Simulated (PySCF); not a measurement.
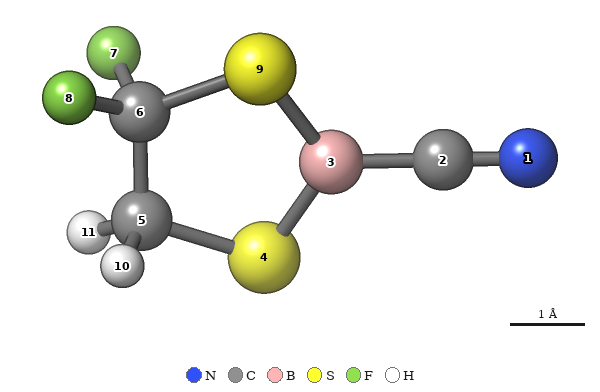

*The structure as given in the input (ball-and-stick view, seen at a tilt; atoms are numbered from 1 in the order of the input).*

C3H2BF2NS2: NMR shielding calculation

System: C3H2BF2NS2, SMILES N#CB1SCC(F)(F)S1.
Method: GIAO B97-D/cc-pVDZ NMR shielding, non-relativistic, IEF-PCM dimethylsulfoxide (PySCF 2.14.0).

The geometry comes from this level: GFN2-xTB. It belongs to a series of runs on one base structure; here: solvent dimethylsulfoxide; B97-D/cc-pVDZ. Figures and captions count atoms from 1; the log counts them from 0 in places.

### The input
```
{"job": {"kind": "nmr", "xc": "B97-D", "basis": "cc-pVDZ", "solvent": "dimethylsulfoxide", "pop": false}, "charge": 0, "multiplicity": 1}
N      3.861603    -0.086222     1.259504
C      2.773639    -0.064913     0.895481
B      1.340054    -0.032542     0.415205
S      0.675611     1.372901    -0.451240
C     -0.939349     0.621982    -0.854980
C     -1.276528    -0.529810     0.078326
F     -1.978701    -0.096101     1.150680
F     -2.083612    -1.411508    -0.545988
S      0.232631    -1.410072     0.687565
H     -0.893466     0.245208    -1.878269
H     -1.706456     1.393747    -0.782248
```

The first line tells a small driver script what to run in PySCF; the rest is the geometry in Å.

Hardware: 1 CPU thread, shared host.

Launch command:
```bash
OMP_NUM_THREADS=1 python <driver script> task.json out
```

### The program's output
```
coarse grid: 12072 points
cycle   1  E = -1190.8994171327  dE =  1.335e+00  |g| = 8.615e-01  |ddm| = 7.128e+00
cycle   2  E = -1190.4784942943  dE =  4.209e-01  |g| = 1.749e+00  |ddm| = 3.255e+00
cycle   3  E = -1191.0184459031  dE = -5.400e-01  |g| = 2.629e-01  |ddm| = 2.222e+00
cycle   4  E = -1191.0306491459  dE = -1.220e-02  |g| = 1.498e-01  |ddm| = 4.817e-01
cycle   5  E = -1191.0355188968  dE = -4.870e-03  |g| = 3.338e-02  |ddm| = 2.035e-01
cycle   6  E = -1191.0357656101  dE = -2.467e-04  |g| = 1.063e-02  |ddm| = 6.043e-02
cycle   7  E = -1191.0357961538  dE = -3.054e-05  |g| = 1.704e-03  |ddm| = 2.163e-02
cycle   8  E = -1191.0357969215  dE = -7.677e-07  |g| = 3.937e-04  |ddm| = 3.500e-03
final grid: 113272 points
cycle   9  E = -1191.0481735862  dE = -4.709e-06  |g| = 1.961e-02  |ddm| = 6.390e-02
cycle  10  E = -1191.0479871805  dE =  1.864e-04  |g| = 3.719e-02  |ddm| = 6.747e-02
cycle  11  E = -1191.0482272604  dE = -2.401e-04  |g| = 7.413e-03  |ddm| = 4.656e-02
cycle  12  E = -1191.0482397029  dE = -1.244e-05  |g| = 1.224e-03  |ddm| = 8.869e-03
cycle  13  E = -1191.0482400784  dE = -3.755e-07  |g| = 1.704e-04  |ddm| = 2.077e-03
cycle  14  E = -1191.0482400849  dE = -6.416e-09  |g| = 5.943e-05  |ddm| = 3.390e-04
cycle  15  E = -1191.0482400859  dE = -1.046e-09  |g| = 1.126e-05  |ddm| = 1.295e-04
cycle  16  E = -1191.0482400859  dE = -2.910e-11  |g| = 3.162e-06  |ddm| = 2.275e-05
```

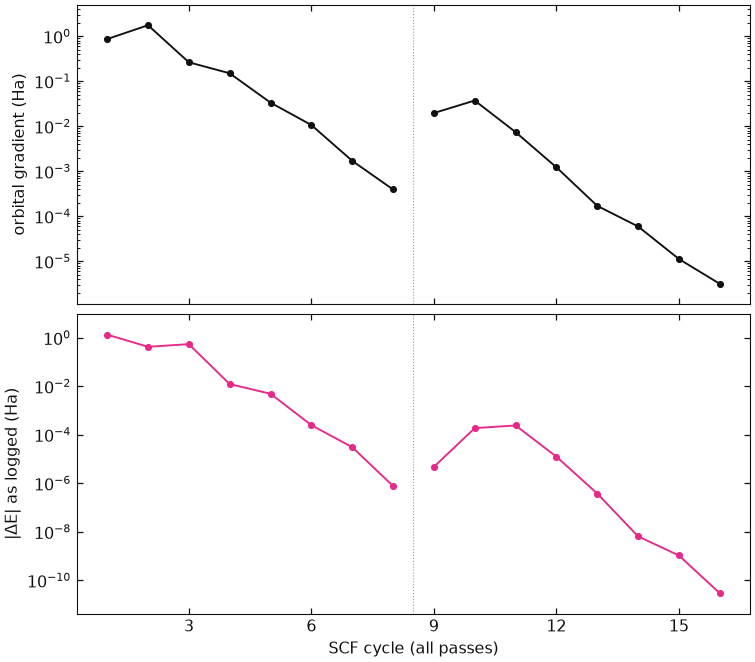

*Convergence of the self-consistent field: orbital gradient and size of the energy change against the SCF cycle. The dotted line marks the change from a coarse to the final integration grid.*

The first 8 cycles use a coarse grid, the final grid takes over at cycle 9, and the field converges after 16 cycles in all.

```
converged SCF energy = -1191.0482400859

GIAO shielding tensors (ppm)
atom      isotropic    diamagn.    paramagn.     s11        s22        s33       span
  0 N      -45.151     339.485    -384.636   -182.459   -171.617    218.621    401.080
  1 C       83.050     260.933    -177.883    -17.691    -17.160    284.002    301.693
  2 B       68.125     200.014    -131.889     17.005     69.343    118.026    101.021
  3 S      418.474    1058.872    -640.398    269.251    445.377    540.793    271.542
  4 C      142.875     251.580    -108.705    111.332    148.492    168.800     57.468
  5 C       41.592     250.148    -208.556     22.427     43.673     58.676     36.249
  6 F      236.361     472.545    -236.185    182.944    213.655    312.483    129.539
  7 F      258.733     469.699    -210.966    177.850    284.909    313.440    135.589
  8 S      343.605    1059.112    -715.506    242.524    375.678    412.614    170.090
  9 H       27.737      30.395      -2.658     22.955     27.350     32.905      9.951
 10 H       27.796      29.317      -1.521     23.417     26.983     32.987      9.571
```

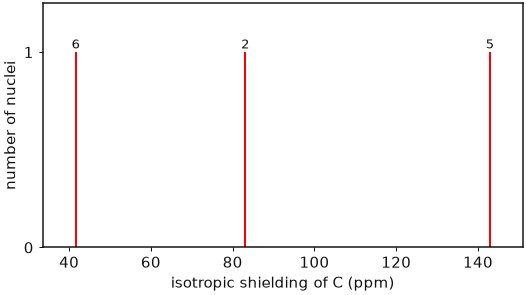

*Isotropic shieldings of the carbon nuclei in this fixed geometry, labelled by atom number; shielding grows to the right, so chemical shift grows to the left.*

The least shielded is C6 (41.6 ppm), the most shielded C5 (142.9 ppm).

### Results in brief

- outcome: converged
- total energy: −1191.048240 hartree
- HOMO: −6.46 eV
- LUMO: −2.79 eV
- dipole moment: 5.26 D
- isotropic shielding, N: −45.2 ppm
- isotropic shielding, C: 41.6 to 142.9 ppm
- isotropic shielding, B: 68.1 ppm
- isotropic shielding, S: 343.6 to 418.5 ppm
- isotropic shielding, F: 236.4 to 258.7 ppm
- wall time: 54 s
- peak memory: 0.69 GiB

### Notes

Settings chosen away from the usual ones: solvent dimethylsulfoxide; B97-D/cc-pVDZ.
